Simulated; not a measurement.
SnH$_{2}$O$_{2}$: geometry relaxation

The run: geometry relaxation of SnH$_{2}$O$_{2}$. Method and program: B3LYP/def2-SVP, RKS, core potentials def2-SVP.

Figures and captions count atoms from 1; the log counts them from 0 in places.

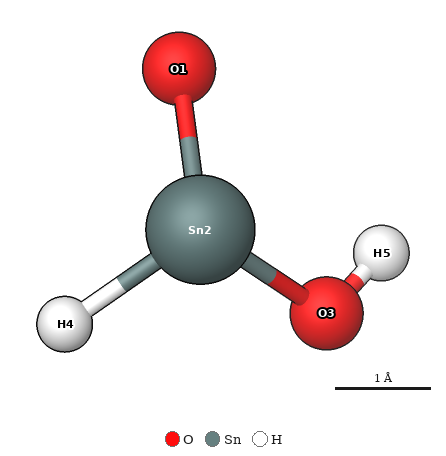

The input geometry (ball-and-stick view, seen at a tilt; atoms are numbered from 1 in the order of the input). Sticks mark near contacts.

## Results in brief

```json
{"quantity": "outcome", "value": "converged"}
{"quantity": "total energy", "value": "−365.837820 hartree"}
{"quantity": "basis functions", "value": "64"}
{"quantity": "largest force", "value": "0.003 eV/Å"}
{"quantity": "SCF solution under orbital rotations", "value": "stable"}
{"quantity": "dipole moment", "value": "2.45 D"}
{"quantity": "hardware", "value": "1 thread of Arm Neoverse V1, 24 GiB of memory available, shared host"}
{"quantity": "wall time", "value": "25 s"}
{"quantity": "peak memory", "value": "0.12 GiB"}
```

## The input
```yaml
crystal:
  periodic: [false, false, false]
  atoms:
    - {symbol: O, position_ang: [-1.248300, -0.684700, -0.233400]}
    - {symbol: Sn, position_ang: [0.417000, 0.302500, -0.639600]}
    - {symbol: O, position_ang: [1.413900, -0.038300, 1.016700]}
    - {symbol: H, position_ang: [0.128600, 2.026100, -0.624300]}
    - {symbol: H, position_ang: [1.182700, -0.886000, 1.408100]}
basis:
  gaussian: {orbitals: def2-SVP}
magnetization: {spin_polarized: false, initial_magnetization: 0}
hamiltonian: {xc: {name: B3LYP}}
relax: {}
```

Command:
```bash
dft run in.yaml --threads 1 --pin off --max-ram 3480MiB --events-out events.jsonl --progress --plain --runs-dir runs
```

## Output
```
The last accepted step is kept in runs//last_step.txt (removed where the run ends without a failure and the disk answers)
Functional definition: B3LYP
  name "B3LYP"
  parameter a0 = 0.2
  parameter ax = 0.72
  parameter ac = 0.81
  exchange = (1 - a0 - ax)*slater_x + ax*b88_x + a0*exact_x
  correlation = (1 - ac)*vwn_rpa_c + ac*lyp_c
760 factors; integrals over basis functions are off by at most 3.7e-4 eV
mean field evaluation 1: about -9936.5268 eV, gradient 8.7e1 eV
mean field evaluation 2: about -9736.3320 eV, gradient 2.1e2 eV
mean field evaluation 4: about -9952.1872 eV, gradient 2.9e1 eV
mean field evaluation 8: about -9953.8580 eV, gradient 4.7e-1 eV
mean field evaluation 16: about -9953.8826 eV, gradient 1.0e-3 eV
mean field -9953.88259854 eV, -365.7984385123 hartree, gradient 4.0e-5 eV, S^2 0.000000; 0 other end points of the search recorded, 0 dependent functions left out
the calculation of the forces begins
reference -9953.88280805 eV, -365.7984462117 hartree; 20, 20 occupied and 44, 44 virtual orbitals, 760 factors
relax step   1: F+E_penalty+E_count = -9953.88259854 eV  Δ(F+E_penalty+E_count) = +0.000e0 eV  max|allowed force component| = 3.201e0 eV/Å  Δτ_max = 0.0000 Å  (32 SCF iters, accepted)
these checks for a lower state are left out or cut short: starts, cluster_reference, orbital_swaps, neighbouring_geometries, increment
760 factors; integrals over basis functions are off by at most 3.9e-4 eV
mean field -9954.49111097 eV, -365.8208009319 hartree, gradient 1.1e-5 eV, S^2 0.000000; 0 other end points of the search recorded, 0 dependent functions left out
the calculation of the forces begins
reference -9954.49132278 eV, -365.8208087156 hartree; 20, 20 occupied and 44, 44 virtual orbitals, 760 factors
relax step   2: F+E_penalty+E_count = -9954.49111097 eV  Δ(F+E_penalty+E_count) = -6.085e-1 eV  max|allowed force component| = 1.569e0 eV/Å  Δτ_max = 0.1948 Å  (39 SCF iters, accepted)
these checks for a lower state are left out or cut short: starts, cluster_reference, orbital_swaps, neighbouring_geometries, increment
760 factors; integrals over basis functions are off by at most 3.5e-4 eV
mean field evaluation 32: about -9954.8083 eV, gradient 1.5e-1 eV
mean field -9954.80839945 eV, -365.8324610682 hartree, gradient 9.7e-6 eV, S^2 0.000000; 0 other end points of the search recorded, 0 dependent functions left out
the calculation of the forces begins
reference -9954.80861527 eV, -365.8324689994 hartree; 20, 20 occupied and 44, 44 virtual orbitals, 760 factors
relax step   3: F+E_penalty+E_count = -9954.80839945 eV  Δ(F+E_penalty+E_count) = -3.173e-1 eV  max|allowed force component| = 4.860e-1 eV/Å  Δτ_max = 0.1948 Å  (38 SCF iters, accepted)
these checks for a lower state are left out or cut short: starts, cluster_reference, orbital_swaps, neighbouring_geometries, increment
760 factors; integrals over basis functions are off by at most 3.1e-4 eV
mean field -9954.92836003 eV, -365.8368695383 hartree, gradient 5.6e-6 eV, S^2 0.000000; 0 other end points of the search recorded, 0 dependent functions left out
the calculation of the forces begins
reference -9954.92857384 eV, -365.8368773956 hartree; 20, 20 occupied and 44, 44 virtual orbitals, 760 factors
relax step   4: F+E_penalty+E_count = -9954.92836003 eV  Δ(F+E_penalty+E_count) = -1.200e-1 eV  max|allowed force component| = 5.154e-1 eV/Å  Δτ_max = 0.1979 Å  (39 SCF iters, accepted)
these checks for a lower state are left out or cut short: starts, cluster_reference, orbital_swaps, neighbouring_geometries, increment
760 factors; integrals over basis functions are off by at most 3.2e-4 eV
mean field -9954.94894982 eV, -365.8376261991 hartree, gradient 1.1e-5 eV, S^2 0.000000; 0 other end points of the search recorded, 0 dependent functions left out
the calculation of the forces begins
reference -9954.94916389 eV, -365.8376340659 hartree; 20, 20 occupied and 44, 44 virtual orbitals, 760 factors
relax step   5: F+E_penalty+E_count = -9954.94894982 eV  Δ(F+E_penalty+E_count) = -2.059e-2 eV  max|allowed force component| = 4.227e-1 eV/Å  Δτ_max = 0.0604 Å  (32 SCF iters, accepted)
these checks for a lower state are left out or cut short: starts, cluster_reference, orbital_swaps, neighbouring_geometries, increment
760 factors; integrals over basis functions are off by at most 3.2e-4 eV
mean field -9954.95240657 eV, -365.8377532324 hartree, gradient 5.8e-6 eV, S^2 0.000000; 0 other end points of the search recorded, 0 dependent functions left out
the calculation of the forces begins
reference -9954.95262041 eV, -365.8377610908 hartree; 20, 20 occupied and 44, 44 virtual orbitals, 760 factors
relax step   6: F+E_penalty+E_count = -9954.95240657 eV  Δ(F+E_penalty+E_count) = -3.457e-3 eV  max|allowed force component| = 2.931e-1 eV/Å  Δτ_max = 0.0219 Å  (32 SCF iters, accepted)
these checks for a lower state are left out or cut short: starts, cluster_reference, orbital_swaps, neighbouring_geometries, increment
760 factors; integrals over basis functions are off by at most 3.2e-4 eV
mean field evaluation 64: about -9954.9540 eV, gradient 5.8e-6 eV
mean field -9954.95396718 eV, -365.8378105837 hartree, gradient 5.7e-6 eV, S^2 0.000000; 0 other end points of the search recorded, 0 dependent functions left out
the calculation of the forces begins
reference -9954.95418077 eV, -365.8378184331 hartree; 20, 20 occupied and 44, 44 virtual orbitals, 760 factors
relax step   7: F+E_penalty+E_count = -9954.95396718 eV  Δ(F+E_penalty+E_count) = -1.561e-3 eV  max|allowed force component| = 3.387e-2 eV/Å  Δτ_max = 0.0178 Å  (33 SCF iters, accepted)
these checks for a lower state are left out or cut short: starts, cluster_reference, orbital_swaps, neighbouring_geometries, increment
760 factors; integrals over basis functions are off by at most 3.2e-4 eV
mean field -9954.95391163 eV, -365.8378085423 hartree, gradient 7.9e-6 eV, S^2 0.000000; 0 other end points of the search recorded, 0 dependent functions left out
the calculation of the forces begins
reference -9954.95412518 eV, -365.8378163902 hartree; 20, 20 occupied and 44, 44 virtual orbitals, 760 factors
relax step   8: F+E_penalty+E_count = -9954.95391163 eV  Δ(F+E_penalty+E_count) = +5.555e-5 eV  max|allowed force component| = 4.360e-2 eV/Å  Δτ_max = 0.0041 Å  (26 SCF iters, rejected (line search))
these checks for a lower state are left out or cut short: starts, cluster_reference, orbital_swaps, neighbouring_geometries, increment
760 factors; integrals over basis functions are off by at most 3.2e-4 eV
mean field -9954.95401538 eV, -365.8378123551 hartree, gradient 8.0e-5 eV, S^2 0.000000; 0 other end points of the search recorded, 0 dependent functions left out
the calculation of the forces begins
reference -9954.95422897 eV, -365.8378202044 hartree; 20, 20 occupied and 44, 44 virtual orbitals, 760 factors
relax step   9: F+E_penalty+E_count = -9954.95401538 eV  Δ(F+E_penalty+E_count) = -4.820e-5 eV  max|allowed force component| = 2.261e-3 eV/Å  Δτ_max = 0.0020 Å  (22 SCF iters, accepted)
```

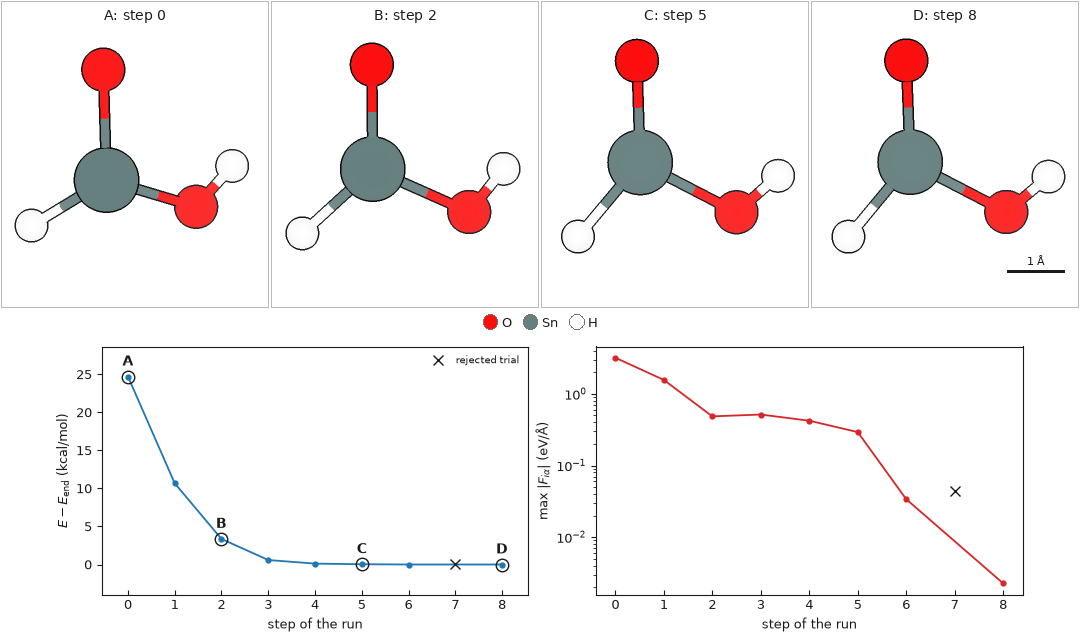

Frames of the relaxation (ball-and-stick view, seen at a tilt) above the curves, on which the letters mark them (the first geometry is step 0 here and step 1 in the log).

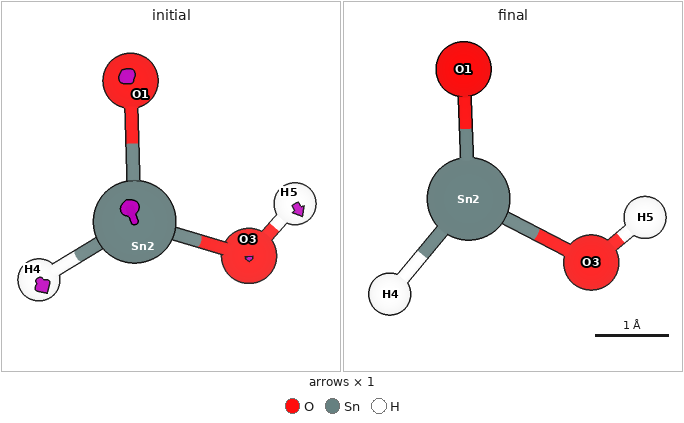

Before (left) and after (right) the relaxation, at one scale (ball-and-stick view, seen at a tilt). The pink arrows give the displacements, at true length. Sn2 moves most after the best rigid fit: 0.61 Å. By element the largest moves are Sn 0.61 Å, O 0.35 Å, H 0.30 Å. Among the contacts that change: O1–Sn2 1.978 → 1.850 Å, Sn2–H4 1.748 → 1.712 Å, Sn2–O3 1.963 → 1.990 Å, O3–H5 0.962 → 0.970 Å. Among the angles that change: O1–Sn2–H4 110.6° → 137.4°, O1–Sn2–O3 99.7° → 121.9°, O3–Sn2–H4 104.3° → 100.6°. The energy falls by 24.7 kcal/mol in 8 geometry steps. Largest force component: 3.2 eV/Å at the start, 0.0023 eV/Å at the end. The line search rejected the trial step at point 7 (counted from 0) and went back. (Atoms are counted from 1 in the order of the input.)

```
760 factors; integrals over basis functions are off by at most 3.2e-4 eV
mean field -9954.95401538 eV, -365.8378123551 hartree, gradient 8.0e-5 eV, S^2 0.000000; 1 other end points of the search recorded, 0 dependent functions left out
the calculation of the forces begins
reference -9954.95422897 eV, -365.8378202044 hartree; 20, 20 occupied and 44, 44 virtual orbitals, 760 factors
Total energy: -9954.95422897 eV, -365.8378202044 hartree
Atom 0 at    -1.377320    -0.817907    -0.524491 Å, force    -0.001529    -0.000419    -0.000709 eV/Å
Atom 1 at    -0.021147     0.404198    -0.223423 Å, force     0.002261     0.001803     0.000235 eV/Å
Atom 2 at     1.488789     0.017305     1.013393 Å, force    -0.000604     0.002002    -0.001543 eV/Å
Atom 3 at     0.396496     1.979340    -0.749190 Å, force    -0.000702    -0.001513     0.000498 eV/Å
Atom 4 at     1.407082    -0.863336     1.411212 Å, force     0.000573    -0.001872     0.001518 eV/Å
Dipole moment:     0.342424     0.374545     0.041855 e Å
```

## Trajectory as extended XYZ (Å, eV, eV/Å), 9 frames, from step=1 to step=9
```
5
Properties=species:S:1:pos:R:3:forces:R:3 step=1 energy=-9953.88260
O    -1.2483   -0.6847   -0.2334    1.6476   0.6814  -1.1383
Sn    0.4170    0.3025   -0.6396   -3.2006  -0.6659   1.2501
O     1.4139   -0.0383    1.0167    1.1878   0.4912   0.2582
H     0.1286    2.0261   -0.6243    0.5356  -0.1208  -0.4042
H     1.1827   -0.8860    1.4081   -0.1705  -0.3859   0.0342
5
Properties=species:S:1:pos:R:3:forces:R:3 step=2 energy=-9954.49111
O    -1.2849   -0.7413   -0.3252    0.7870   0.2597  -0.5905
Sn    0.2719    0.3271   -0.5120   -1.5691  -0.1503   1.1510
O     1.4903   -0.0373    1.0276    0.3229   0.2085  -0.2762
H     0.1995    2.0535   -0.6785    0.4334  -0.2058  -0.3023
H     1.2171   -0.8823    1.4157    0.0258  -0.1121   0.0180
5
Properties=species:S:1:pos:R:3:forces:R:3 step=3 energy=-9954.80840
O    -1.2898   -0.7940   -0.3926   -0.0729  -0.2137  -0.2810
Sn    0.1465    0.3720   -0.3699   -0.4260   0.3674   0.4860
O     1.5235   -0.0328    1.0106    0.0105  -0.0843  -0.0620
H     0.2745    2.0509   -0.7271    0.2707  -0.1540  -0.1494
H     1.2393   -0.8765    1.4065    0.2176   0.0846   0.0065
5
Properties=species:S:1:pos:R:3:forces:R:3 step=4 energy=-9954.92836
O    -1.3342   -0.8490   -0.4757    0.4813   0.5154   0.0351
Sn    0.0127    0.4292   -0.2358   -0.3338  -0.3953   0.0541
O     1.5159   -0.0043    1.0181   -0.3384  -0.2911  -0.0354
H     0.3706    2.0321   -0.7762    0.0074  -0.2174   0.0758
H     1.3289   -0.8884    1.3971    0.1836   0.3883  -0.1297
5
Properties=species:S:1:pos:R:3:forces:R:3 step=5 energy=-9954.94895
O    -1.3564   -0.8227   -0.5106   -0.1030  -0.0804  -0.0148
Sn   -0.0196    0.4157   -0.2124    0.1214   0.0431   0.0131
O     1.4912    0.0270    1.0289   -0.1383  -0.4227   0.0883
H     0.3944    1.9782   -0.7627    0.0078   0.0669  -0.0021
H     1.3843   -0.8787    1.3844    0.1122   0.3931  -0.0845
5
Properties=species:S:1:pos:R:3:forces:R:3 step=6 energy=-9954.95241
O    -1.3663   -0.8199   -0.5168   -0.0326  -0.0240  -0.0064
Sn   -0.0172    0.4095   -0.2206    0.0252   0.0079   0.0028
O     1.4932    0.0196    1.0169   -0.0690  -0.2931   0.1023
H     0.3917    1.9816   -0.7553    0.0106   0.0261  -0.0015
H     1.3924   -0.8713    1.4034    0.0658   0.2832  -0.0973
5
Properties=species:S:1:pos:R:3:forces:R:3 step=7 energy=-9954.95397
O    -1.3772   -0.8194   -0.5237   -0.0035   0.0006  -0.0025
Sn   -0.0221    0.4040   -0.2240    0.0262   0.0151   0.0097
O     1.4889    0.0174    1.0131   -0.0143   0.0339  -0.0269
H     0.3981    1.9803   -0.7485   -0.0084  -0.0169   0.0030
H     1.4062   -0.8627    1.4105    0.0000  -0.0327   0.0167
5
Properties=species:S:1:pos:R:3:forces:R:3 step=8 energy=-9954.95391 accepted=F
O    -1.3767   -0.8166   -0.5247    0.0001  -0.0045   0.0024
Sn   -0.0190    0.4034   -0.2215   -0.0436   0.0214  -0.0412
O     1.4891    0.0173    1.0137    0.0332   0.0024   0.0212
H     0.3947    1.9788   -0.7502    0.0034  -0.0014   0.0032
H     1.4057   -0.8634    1.4102    0.0069  -0.0180   0.0143
5
Properties=species:S:1:pos:R:3:forces:R:3 step=9 energy=-9954.95401
O    -1.3773   -0.8179   -0.5245   -0.0015  -0.0004  -0.0007
Sn   -0.0211    0.4042   -0.2234    0.0023   0.0018   0.0002
O     1.4888    0.0173    1.0134   -0.0006   0.0020  -0.0015
H     0.3965    1.9793   -0.7492   -0.0007  -0.0015   0.0005
H     1.4071   -0.8633    1.4112    0.0006  -0.0019   0.0015
```

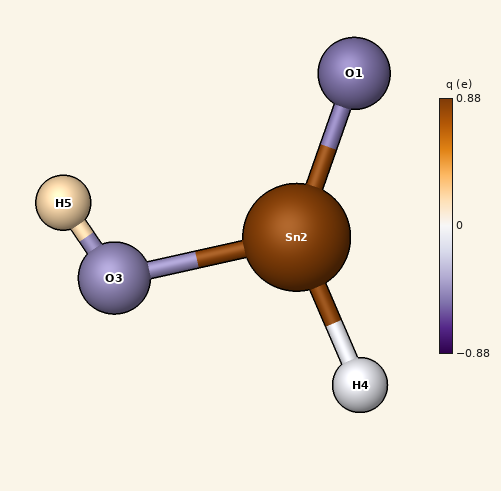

Mulliken charges, as the colour of each atom (ball-and-stick view, seen on its broad side; atoms are numbered from 1 in the order of the input). By element: O −0.51 to −0.46, Sn +0.83 and H −0.06 to +0.19 e.
